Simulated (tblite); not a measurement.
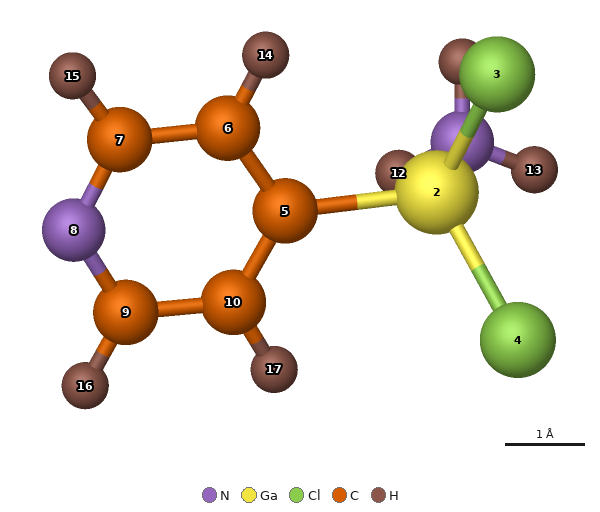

**Figure 1.** The structure as given in the input (ball-and-stick view, seen at a tilt; atoms are numbered from 1 in the order of the input). Sticks mark near contacts. Bond lengths as drawn: Cl–Ga 2.19 to 2.22 Å, C–C 1.38 to 1.39 Å, C–Ga 1.96 Å, C–H 1.09 to 1.10 Å, C–N 1.34 to 1.35 Å, Ga–N 1.91 Å and H–N 1.02 to 1.07 Å.

**Geometry relaxation, with input and output: C₅H₇Cl₂GaN₂ (part 1 of 3)**

- system: C₅H₇Cl₂GaN₂, SMILES [NH3+][Ga-]([Cl])([Cl])[c]1ccncc1
- method: GFN2-xTB geometry optimisation, gas phase (tblite 0.8.0)

It belongs to a series of runs on one base structure; here: H on Ga replaced by 4-pyridyl.

## Input file
```
{"job": {"kind": "relax", "xc": "GFN2-xTB", "basis": "xTB"}, "charge": 0, "multiplicity": 1}
N      2.601600    -0.231000    -0.918000
Ga     1.612900    -0.098800     0.713200
Cl     2.255000     1.746600     1.776900
Cl     1.991400    -1.784000     2.053100
C     -0.302500     0.005400     0.302900
C     -0.883500     1.256900     0.150900
C     -2.239500     1.348400    -0.153700
N     -2.958600     0.229900    -0.294300
C     -2.442400    -1.008800    -0.169000
C     -1.092800    -1.117800     0.137300
H      2.831000     0.724500    -1.201100
H      1.930700    -0.723900    -1.591100
H      3.468900    -0.793100    -0.771200
H     -0.291500     2.159000     0.270400
H     -2.726100     2.325600    -0.265800
H     -3.068900    -1.904100    -0.285400
H     -0.692800    -2.122700     0.235000
```

The first line tells a small driver script what to run in tblite; the rest is the geometry in Å.

Launched with:
```bash
OMP_NUM_THREADS=1 python <driver script> task.json out
```

## Output
```
step      E/eV     max force
  0    -829.90778    3.438
  1    -830.22613    2.589
  2    -830.49532    1.222
  3    -830.58939    0.741
  4    -830.65538    0.662
  5    -830.69988    0.563
  6    -830.73265    0.440
  7    -830.75134    0.309
  8    -830.76121    0.267
  9    -830.76734    0.197
 10    -830.77266    0.160
 11    -830.77581    0.129
 12    -830.77889    0.137
 13    -830.78306    0.174
 14    -830.78849    0.229
 15    -830.79424    0.198
 16    -830.79916    0.183
 17    -830.80302    0.185
 18    -830.80649    0.191
 19    -830.80951    0.150
 20    -830.81160    0.096
 21    -830.81312    0.124
 22    -830.81457    0.112
 23    -830.81613    0.103
 24    -830.81766    0.085
 25    -830.81886    0.075
 26    -830.81982    0.089
 27    -830.82093    0.115
 28    -830.82240    0.127
 29    -830.82390    0.111
 30    -830.82498    0.078
 31    -830.82565    0.062
 32    -830.82616    0.066
 33    -830.82669    0.066
 34    -830.82716    0.050
 35    -830.82750    0.055
 36    -830.82776    0.053
 37    -830.82801    0.045
 38    -830.82826    0.037
 39    -830.82844    0.029
 40    -830.82854    0.024
 41    -830.82860    0.018
 42    -830.82864    0.015
 43    -830.82867    0.014
 44    -830.82869    0.014
 45    -830.82872    0.015
 46    -830.82874    0.013
 47    -830.82876    0.012
 48    -830.82878    0.013
 49    -830.82882    0.019
 50    -830.82887    0.028
 51    -830.82893    0.031
 52    -830.82901    0.026
 53    -830.82908    0.023
 54    -830.82916    0.025
 55    -830.82926    0.028
 56    -830.82937    0.038
 57    -830.82948    0.035
 58    -830.82957    0.024
 59    -830.82963    0.018
 60    -830.82967    0.017
 61    -830.82972    0.022
 62    -830.82979    0.025
 63    -830.82989    0.031
 64    -830.83001    0.033
 65    -830.83010    0.027
 66    -830.83016    0.018
 67    -830.83023    0.023
 68    -830.83032    0.027
 69    -830.83041    0.018
 70    -830.83047    0.018
 71    -830.83051    0.017
 72    -830.83055    0.017
 73    -830.83061    0.024
 74    -830.83068    0.024
 75    -830.83073    0.016
 76    -830.83078    0.016
 77    -830.83083    0.015
 78    -830.83087    0.016
 79    -830.83091    0.015
 80    -830.83095    0.013
 81    -830.83099    0.014
 82    -830.83104    0.018
 83    -830.83110    0.021
 84    -830.83118    0.025
 85    -830.83127    0.031
 86    -830.83139    0.035
 87    -830.83156    0.036
 88    -830.83182    0.046
 89    -830.83203    0.042
 90    -830.83224    0.046
 91    -830.83244    0.026
 92    -830.83249    0.073
 93    -830.83267    0.026
 94    -830.83274    0.023
 95    -830.83286    0.032
 96    -830.83291    0.027
 97    -830.83301    0.020
 98    -830.83307    0.019
 99    -830.83311    0.032
100    -830.83317    0.022
101    -830.83321    0.010
102    -830.83322    0.010
103    -830.83323    0.007
```

## Trajectory as extended XYZ (Å, eV, eV/Å), 28 of the 104 frames kept, from step=0 to step=103
```
17
Properties=species:S:1:pos:R:3:forces:R:3 step=0 energy=-829.90778
N     2.6016   -0.2310   -0.9180    0.3870  -1.1790  -1.6160
Ga    1.6129   -0.0988    0.7132   -0.2300   0.3490   3.4120
Cl    2.2550    1.7466    1.7769   -0.0170  -0.6120  -0.6120
Cl    1.9914   -1.7840    2.0531    0.1170   0.2930  -0.5730
C    -0.3025    0.0054    0.3029   -0.1710   0.2220  -0.4110
C    -0.8835    1.2569    0.1509   -0.4920   0.4670  -0.1150
C    -2.2395    1.3484   -0.1537    0.1840  -1.3220   0.1510
N    -2.9586    0.2299   -0.2943   -0.7740  -0.2220  -0.2370
C    -2.4424   -1.0088   -0.1690    0.3430   1.8090   0.1750
C    -1.0928   -1.1178    0.1373   -0.5140  -0.9490  -0.1380
H     2.8310    0.7245   -1.2011    0.0500  -0.2520  -0.3370
H     1.9307   -0.7239   -1.5911    1.3240   0.8110   0.6540
H     3.4689   -0.7931   -0.7712   -0.6000   0.4440  -0.4230
H    -0.2915    2.1590    0.2704    0.0440  -0.0610   0.0240
H    -2.7261    2.3256   -0.2658   -0.0260  -0.6940  -0.0210
H    -3.0689   -1.9041   -0.2854    0.0770   0.8220  -0.0260
H    -0.6928   -2.1227    0.2350    0.2960   0.0750   0.0960
17
Properties=species:S:1:pos:R:3:forces:R:3 step=4 energy=-830.65538
N     2.6275   -0.2475   -0.9568   -0.1290  -0.0260   0.3420
Ga    1.5712   -0.0675    0.9755   -0.4120  -0.0600   0.0310
Cl    2.2700    1.7186    1.7343    0.3670   0.5280   0.1560
Cl    2.0155   -1.7889    2.0207    0.2950  -0.5500   0.2200
C    -0.3038    0.0044    0.2755    0.1030   0.0340   0.1470
C    -0.9038    1.2538    0.1436   -0.0240  -0.1420  -0.0620
C    -2.2562    1.3014   -0.1524    0.1210   0.0990  -0.0500
N    -3.0175    0.2335   -0.3105    0.1530  -0.0880   0.0780
C    -2.4425   -0.9485   -0.1635    0.1220  -0.0320  -0.0570
C    -1.1009   -1.1276    0.1304    0.0440   0.0990  -0.0360
H     2.8395    0.7035   -1.2434    0.1190  -0.0810  -0.2190
H     1.9915   -0.7019   -1.6085    0.2330   0.0310  -0.1310
H     3.4731   -0.7928   -0.8125    0.0600   0.0330  -0.2490
H    -0.3000    2.1528    0.2702   -0.2410  -0.1130  -0.0420
H    -2.7342    2.2556   -0.2681   -0.3170   0.2460  -0.0560
H    -3.0650   -1.8141   -0.2877   -0.3800  -0.1630  -0.0630
H    -0.6714   -2.1228    0.2432   -0.1160   0.1850  -0.0080
17
Properties=species:S:1:pos:R:3:forces:R:3 step=8 energy=-830.76121
N     2.6264   -0.2478   -0.9342    0.0340   0.0160  -0.0310
Ga    1.5263   -0.0657    1.0770    0.2590  -0.0250   0.0610
Cl    2.3243    1.7710    1.7379    0.0850  -0.0510  -0.0020
Cl    2.0650   -1.8582    2.0355    0.1090  -0.0090  -0.0160
C    -0.3061    0.0067    0.2882   -0.1770   0.0470   0.1210
C    -0.9136    1.2459    0.1328   -0.0730   0.1130  -0.0130
C    -2.2636    1.3071   -0.1647   -0.0680   0.0430  -0.0550
N    -3.0154    0.2314   -0.3062   -0.0940  -0.0110  -0.0460
C    -2.4427   -0.9512   -0.1745   -0.0810  -0.0350  -0.0550
C    -1.0999   -1.1205    0.1232   -0.1190  -0.0570  -0.0100
H     2.8582    0.6801   -1.2800    0.0560   0.0550   0.0330
H     2.0370   -0.6950   -1.6308   -0.0720  -0.0810  -0.0280
H     3.4839   -0.7876   -0.8553    0.0890  -0.0120   0.0360
H    -0.3313    2.1448    0.2654    0.0420   0.1730   0.0120
H    -2.7731    2.2564   -0.2751   -0.0120  -0.0050  -0.0150
H    -3.1051   -1.7987   -0.2953    0.0040  -0.0470  -0.0130
H    -0.6772   -2.1069    0.2461    0.0190  -0.1150   0.0210
17
Properties=species:S:1:pos:R:3:forces:R:3 step=11 energy=-830.77581
N     2.6309   -0.2490   -0.9380    0.0440   0.0000  -0.0080
Ga    1.5464   -0.0701    1.0899   -0.0690   0.0100  -0.0470
Cl    2.3457    1.7762    1.7405    0.0670  -0.1090  -0.0190
Cl    2.0880   -1.8724    2.0376    0.0970   0.0420  -0.0410
C    -0.3259    0.0119    0.3075    0.0750   0.0020   0.0910
C    -0.9219    1.2581    0.1311   -0.0130  -0.0520   0.0660
C    -2.2726    1.3112   -0.1735   -0.0250  -0.0400  -0.0020
N    -3.0217    0.2306   -0.3104   -0.0600   0.0150  -0.0660
C    -2.4525   -0.9556   -0.1832   -0.0120   0.0340   0.0060
C    -1.1102   -1.1249    0.1229    0.0140   0.0850   0.0710
H     2.8670    0.6794   -1.2800    0.0080   0.0430   0.0110
H     2.0397   -0.7004   -1.6319   -0.0270  -0.0310  -0.0030
H     3.4914   -0.7848   -0.8579    0.0590  -0.0310   0.0330
H    -0.3350    2.1610    0.2654   -0.0770  -0.0190  -0.0080
H    -2.7834    2.2607   -0.2791   -0.0340  -0.0340  -0.0490
H    -3.1136   -1.8064   -0.2991    0.0120   0.0220  -0.0420
H    -0.6793   -2.1135    0.2484   -0.0600   0.0640   0.0070
17
Properties=species:S:1:pos:R:3:forces:R:3 step=15 energy=-830.79424
N     2.6515   -0.2530   -0.9479   -0.0340  -0.0200   0.0750
Ga    1.5521   -0.0755    1.1016   -0.0320  -0.0570  -0.0890
Cl    2.4023    1.7450    1.7362    0.0620  -0.0210   0.0010
Cl    2.1562   -1.8757    2.0225    0.0400   0.0580  -0.0640
C    -0.3394    0.0228    0.3588   -0.1350   0.0160  -0.1210
C    -0.9443    1.2605    0.1516   -0.0770   0.0510   0.0330
C    -2.2919    1.3064   -0.1851    0.0150   0.0270   0.0370
N    -3.0450    0.2308   -0.3379    0.1440  -0.0130   0.0220
C    -2.4664   -0.9487   -0.1917    0.0470  -0.0100   0.0350
C    -1.1275   -1.1069    0.1471   -0.0490  -0.0560   0.0440
H     2.8817    0.6844   -1.2779   -0.0270  -0.1390  -0.0120
H     2.0459   -0.7125   -1.6298    0.1670   0.0840   0.0660
H     3.5160   -0.7874   -0.8543   -0.1130   0.0620  -0.0430
H    -0.3698    2.1752    0.2643   -0.0720  -0.0490   0.0560
H    -2.8071    2.2515   -0.3039    0.0320   0.0210  -0.0630
H    -3.1182   -1.8054   -0.3204    0.0580   0.0140  -0.0490
H    -0.7032   -2.0993    0.2569   -0.0280   0.0320   0.0710
17
Properties=species:S:1:pos:R:3:forces:R:3 step=19 energy=-830.80951
N     2.6585   -0.2561   -0.9332   -0.0160   0.0110   0.0100
Ga    1.5506   -0.0866    1.0782   -0.0400   0.0720   0.0270
Cl    2.4570    1.7084    1.7318    0.0030  -0.0250  -0.0340
Cl    2.2176   -1.8631    1.9952    0.0000  -0.0160  -0.0610
C    -0.3655    0.0338    0.3808    0.0750  -0.0210  -0.0030
C    -0.9723    1.2693    0.1759    0.0270   0.0020  -0.0300
C    -2.3089    1.3101   -0.1877   -0.0360   0.0040  -0.0140
N    -3.0473    0.2294   -0.3597   -0.0950   0.0210  -0.0170
C    -2.4730   -0.9468   -0.1920   -0.0260  -0.0180  -0.0070
C    -1.1461   -1.1001    0.1763    0.0440  -0.0070  -0.0280
H     2.8887    0.6731   -1.2765    0.0030   0.0520   0.0030
H     2.0700   -0.7145   -1.6227   -0.0380  -0.0500  -0.0680
H     3.5236   -0.7846   -0.8515    0.0390  -0.0320   0.0590
H    -0.4062    2.1844    0.2793    0.0460   0.0630   0.1050
H    -2.8191    2.2517   -0.3379   -0.0160   0.0490  -0.0290
H    -3.1101   -1.8070   -0.3487   -0.0310  -0.0290  -0.0270
H    -0.7245   -2.0894    0.2826    0.0620  -0.0780   0.1120
17
Properties=species:S:1:pos:R:3:forces:R:3 step=23 energy=-830.81613
N     2.6597   -0.2581   -0.9320   -0.0020  -0.0160  -0.0580
Ga    1.5415   -0.0799    1.0797    0.0220  -0.0280  -0.0070
Cl    2.4824    1.6919    1.7228    0.0140   0.0610  -0.0020
Cl    2.2426   -1.8609    1.9682   -0.0300  -0.0140  -0.0520
C    -0.3711    0.0372    0.3854   -0.0740   0.0050   0.0110
C    -0.9809    1.2739    0.1798   -0.0240   0.0110  -0.0030
C    -2.3193    1.3130   -0.1920    0.0580  -0.0160  -0.0250
N    -3.0554    0.2290   -0.3695    0.1030  -0.0040   0.0020
C    -2.4777   -0.9471   -0.1941    0.0460  -0.0190  -0.0240
C    -1.1488   -1.1017    0.1824   -0.0310   0.0140  -0.0020
H     2.8912    0.6725   -1.2749   -0.0040  -0.0140   0.0160
H     2.0802   -0.7212   -1.6293    0.0210  -0.0040  -0.0020
H     3.5273   -0.7855   -0.8388   -0.0450   0.0240   0.0480
H    -0.4173    2.1933    0.3080   -0.0390  -0.0700   0.0310
H    -2.8257    2.2575   -0.3574    0.0120  -0.0480   0.0210
H    -3.1116   -1.8096   -0.3652    0.0060   0.0250   0.0230
H    -0.7241   -2.0925    0.3171   -0.0340   0.0920   0.0240
17
Properties=species:S:1:pos:R:3:forces:R:3 step=27 energy=-830.82093
N     2.6572   -0.2607   -0.9380   -0.0440   0.0130   0.0530
Ga    1.5386   -0.0768    1.0750    0.0220   0.0330  -0.0100
Cl    2.5045    1.6908    1.7138   -0.0230   0.0110  -0.0200
Cl    2.2552   -1.8641    1.9335   -0.0250  -0.0430  -0.0220
C    -0.3829    0.0417    0.3955    0.0770  -0.0090   0.0540
C    -0.9881    1.2768    0.1846    0.0160  -0.0060   0.0430
C    -2.3190    1.3131   -0.2019   -0.0150  -0.0210  -0.0020
N    -3.0477    0.2267   -0.3829   -0.0640   0.0110  -0.0950
C    -2.4757   -0.9498   -0.2019   -0.0100   0.0150  -0.0010
C    -1.1535   -1.0988    0.1890    0.0190   0.0170   0.0440
H     2.8924    0.6715   -1.2712   -0.0040  -0.0100  -0.0310
H     2.0906   -0.7303   -1.6398    0.0320  -0.0010  -0.0380
H     3.5228   -0.7831   -0.8155   -0.0180  -0.0010   0.0160
H    -0.4308    2.1910    0.3400    0.0310   0.0540  -0.0050
H    -2.8292    2.2533   -0.3687   -0.0110   0.0050   0.0080
H    -3.1125   -1.8086   -0.3733    0.0020  -0.0130   0.0180
H    -0.7289   -2.0807    0.3520    0.0140  -0.0550  -0.0110
17
Properties=species:S:1:pos:R:3:forces:R:3 step=31 energy=-830.82565
N     2.6435   -0.2606   -0.9363    0.0210   0.0030  -0.0450
Ga    1.5453   -0.0688    1.0672   -0.0180  -0.0030   0.0320
Cl    2.5144    1.6990    1.7002   -0.0160  -0.0060  -0.0170
Cl    2.2515   -1.8780    1.8933   -0.0120  -0.0210  -0.0060
C    -0.3828    0.0452    0.4152   -0.0220   0.0010   0.0070
C    -0.9909    1.2787    0.1997   -0.0160   0.0080   0.0210
C    -2.3164    1.3093   -0.2121    0.0040   0.0300   0.0200
N    -3.0424    0.2245   -0.4158    0.0590   0.0000   0.0200
C    -2.4720   -0.9492   -0.2099    0.0230  -0.0130   0.0280
C    -1.1549   -1.0947    0.2053    0.0060  -0.0150   0.0210
H     2.8906    0.6670   -1.2742   -0.0100   0.0110  -0.0170
H     2.1086   -0.7381   -1.6585    0.0010   0.0000   0.0010
H     3.5079   -0.7788   -0.7857   -0.0130  -0.0030   0.0270
H    -0.4369    2.1954    0.3681   -0.0310  -0.0020  -0.0260
H    -2.8309    2.2475   -0.3737    0.0080   0.0420  -0.0290
H    -3.1097   -1.8093   -0.3726    0.0300  -0.0200  -0.0170
H    -0.7320   -2.0769    0.3800   -0.0150  -0.0140  -0.0190
17
Properties=species:S:1:pos:R:3:forces:R:3 step=34 energy=-830.82716
N     2.6418   -0.2596   -0.9407   -0.0140   0.0120   0.0120
Ga    1.5433   -0.0664    1.0709   -0.0040  -0.0480   0.0050
Cl    2.5155    1.6996    1.6930    0.0010   0.0150   0.0010
Cl    2.2495   -1.8857    1.8799   -0.0150   0.0030  -0.0050
C    -0.3839    0.0465    0.4234   -0.0430   0.0090   0.0190
C    -0.9938    1.2798    0.2082   -0.0100   0.0120  -0.0030
C    -2.3164    1.3123   -0.2121    0.0040  -0.0100  -0.0080
N    -3.0353    0.2240   -0.4237   -0.0140  -0.0010   0.0450
C    -2.4683   -0.9500   -0.2080    0.0070   0.0060  -0.0080
C    -1.1537   -1.0952    0.2142   -0.0120  -0.0010   0.0010
H     2.8890    0.6675   -1.2790    0.0140   0.0080  -0.0200
H     2.1148   -0.7407   -1.6649   -0.0100  -0.0170  -0.0170
H     3.5024   -0.7783   -0.7731    0.0060   0.0090   0.0060
H    -0.4430    2.1981    0.3726    0.0030   0.0090   0.0000
H    -2.8304    2.2519   -0.3807    0.0360  -0.0320  -0.0150
H    -3.1039   -1.8122   -0.3758    0.0420   0.0230  -0.0110
H    -0.7345   -2.0796    0.3858    0.0100   0.0030  -0.0010
17
Properties=species:S:1:pos:R:3:forces:R:3 step=38 energy=-830.82826
N     2.6380   -0.2576   -0.9439   -0.0050   0.0000  -0.0060
Ga    1.5404   -0.0706    1.0743    0.0020   0.0270  -0.0080
Cl    2.5188    1.7006    1.6861   -0.0120  -0.0230  -0.0040
Cl    2.2479   -1.8936    1.8663   -0.0020  -0.0190   0.0110
C    -0.3902    0.0497    0.4380    0.0270   0.0010   0.0200
C    -0.9975    1.2826    0.2157    0.0160  -0.0070  -0.0030
C    -2.3164    1.3118   -0.2138    0.0000  -0.0010   0.0090
N    -3.0345    0.2233   -0.4246   -0.0080  -0.0010   0.0060
C    -2.4650   -0.9488   -0.2083   -0.0110  -0.0060   0.0100
C    -1.1545   -1.0941    0.2229    0.0090   0.0140  -0.0040
H     2.8906    0.6672   -1.2863   -0.0010  -0.0140  -0.0080
H     2.1209   -0.7454   -1.6721    0.0090   0.0050   0.0130
H     3.4973   -0.7744   -0.7612   -0.0120   0.0180  -0.0050
H    -0.4485    2.2026    0.3783    0.0060  -0.0060   0.0040
H    -2.8255    2.2504   -0.3914   -0.0080   0.0120  -0.0180
H    -3.0936   -1.8124   -0.3826   -0.0190  -0.0250  -0.0200
H    -0.7352   -2.0792    0.3928    0.0110   0.0240   0.0040
17
Properties=species:S:1:pos:R:3:forces:R:3 step=42 energy=-830.82864
N     2.6353   -0.2561   -0.9447    0.0010   0.0040   0.0000
Ga    1.5403   -0.0702    1.0736    0.0060  -0.0130   0.0040
Cl    2.5160    1.6991    1.6842    0.0070   0.0020   0.0070
Cl    2.2439   -1.8976    1.8647   -0.0050   0.0010   0.0010
C    -0.3896    0.0506    0.4430   -0.0060   0.0020  -0.0100
C    -0.9965    1.2828    0.2170   -0.0050   0.0040   0.0060
C    -2.3157    1.3116   -0.2127   -0.0010   0.0000  -0.0010
N    -3.0346    0.2230   -0.4217    0.0030  -0.0010  -0.0050
C    -2.4648   -0.9496   -0.2067    0.0000  -0.0010   0.0010
C    -1.1536   -1.0925    0.2243   -0.0050  -0.0010   0.0060
H     2.8905    0.6664   -1.2905   -0.0070   0.0060  -0.0100
H     2.1221   -0.7467   -1.6731   -0.0060  -0.0050   0.0010
H     3.4944   -0.7711   -0.7580    0.0040   0.0000   0.0030
H    -0.4478    2.2028    0.3798    0.0060   0.0000   0.0000
H    -2.8232    2.2507   -0.3966   -0.0020  -0.0080  -0.0020
H    -3.0913   -1.8147   -0.3868   -0.0010   0.0080  -0.0010
H    -0.7324   -2.0763    0.3944    0.0110   0.0030   0.0020
17
Properties=species:S:1:pos:R:3:forces:R:3 step=46 energy=-830.82874
N     2.6350   -0.2550   -0.9456   -0.0010  -0.0010  -0.0030
Ga    1.5412   -0.0719    1.0746   -0.0090   0.0080  -0.0050
Cl    2.5174    1.6982    1.6852    0.0030  -0.0070   0.0050
Cl    2.2424   -1.8997    1.8646   -0.0020  -0.0050   0.0030
C    -0.3901    0.0514    0.4434    0.0040   0.0000   0.0060
C    -0.9972    1.2836    0.2187    0.0030  -0.0010  -0.0040
C    -2.3158    1.3115   -0.2126    0.0010   0.0000  -0.0030
N    -3.0340    0.2227   -0.4226    0.0000   0.0000  -0.0030
C    -2.4649   -0.9499   -0.2062    0.0060   0.0020  -0.0030
C    -1.1540   -1.0920    0.2262    0.0070  -0.0010  -0.0020
H     2.8888    0.6669   -1.2943   -0.0050  -0.0020  -0.0040
H     2.1218   -0.7481   -1.6727   -0.0010  -0.0030   0.0070
H     3.4942   -0.7694   -0.7569    0.0000   0.0080  -0.0030
H    -0.4469    2.2029    0.3804   -0.0030   0.0020   0.0010
H    -2.8239    2.2495   -0.3992   -0.0030   0.0040   0.0010
H    -3.0915   -1.8142   -0.3888    0.0010  -0.0010   0.0040
H    -0.7295   -2.0744    0.3957   -0.0020  -0.0050   0.0020
```

Timing: the GFN2-xTB geometry optimisation behind this (17 atoms in its input) took 1.9 s of wall time on one thread of Arm Neoverse N1, with a peak memory of 0.18 GiB. The host was shared with other jobs, which can slow a run.
